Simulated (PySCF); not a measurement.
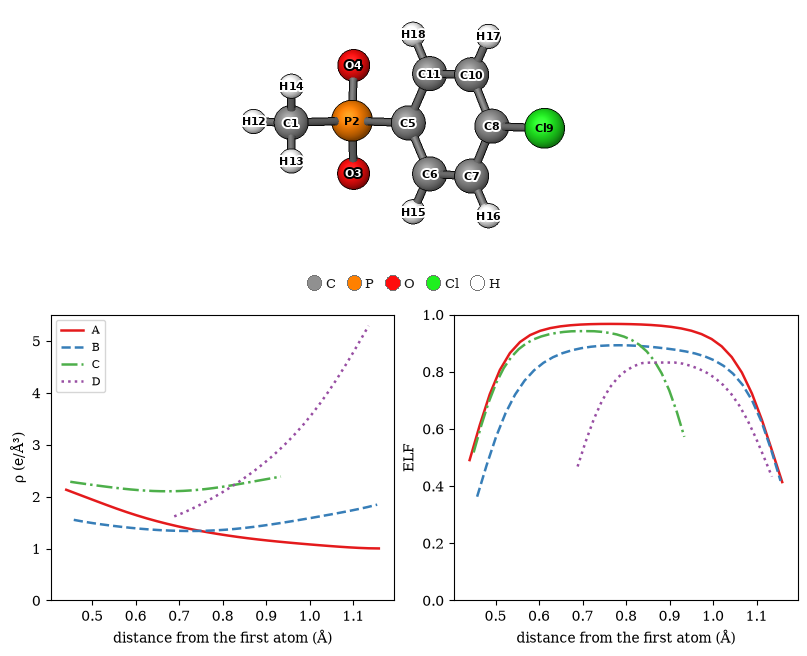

C$_{7}$H$_{7}$ClO$_{2}$P (charge −1). Electron density and ELF along straight lines between neighbouring atoms. The curves leave out the atomic cores. The structure is drawn too.

Geometry: GFN2-xTB.

These are results of PBE0/pcSseg-1, SCF density, gas phase, non-relativistic in PySCF, not measurements.

Input

```
{"job": {"kind": "nmr", "xc": "PBE0", "basis": "pcSseg-1"}, "charge": -1, "multiplicity": 1}
C      2.605210    -0.261746     0.620775
P      1.798936     0.068852    -1.031657
O      2.157496     1.436035    -1.499066
O      2.005245    -1.098050    -1.932786
C      0.043478     0.071877    -0.435265
C     -0.549662     1.250489    -0.017548
C     -1.858636     1.265623     0.432019
C     -2.565299     0.076595     0.452029
Cl    -4.214592     0.078479     1.016665
C     -2.000038    -1.113122     0.029387
C     -0.689237    -1.102112    -0.414908
H      3.677536    -0.293941     0.434198
H      2.388072     0.536015     1.326119
H      2.283404    -1.217061     1.026762
H      0.031757     2.159294    -0.061845
H     -2.329248     2.182219     0.759384
H     -2.578624    -2.026212     0.048047
H     -0.214556    -2.006917    -0.763968
```

Run with:

```sh
OMP_NUM_THREADS=1 python probes_run.py task.json out
```

### Which curve belongs to which contact (C–C, C–Cl, C–P and P–O)? The first atom named is at distance zero.

Curve A: C–P (1.85 Å): ρ at the midpoint is about 1.1 e/Å³; the ELF peaks at about 0.95 between the atoms; a shared electron pair. Curve B: C–Cl (1.74 Å): ρ is about 1.4 e/Å³ halfway; the ELF peaks at about 0.90 between the atoms, as expected for localised, covalent bonding. Curve C: C–C (1.38 Å): ρ is about 2.1 e/Å³ halfway; the ELF peaks at about 0.95 between the atoms: localised, covalent bonding. Curve D: P–O (1.49 Å): ρ is about 1.8 e/Å³ halfway; the ELF peaks at about 0.85 between the atoms, as expected for a polar covalent bond.

The PBE0/pcSseg-1 NMR shielding run behind this (18 atoms in its input) took 1.7 min (wall time) on one thread of Arm Neoverse N1, with a peak memory of 1.1 GiB. The host was shared with other jobs.
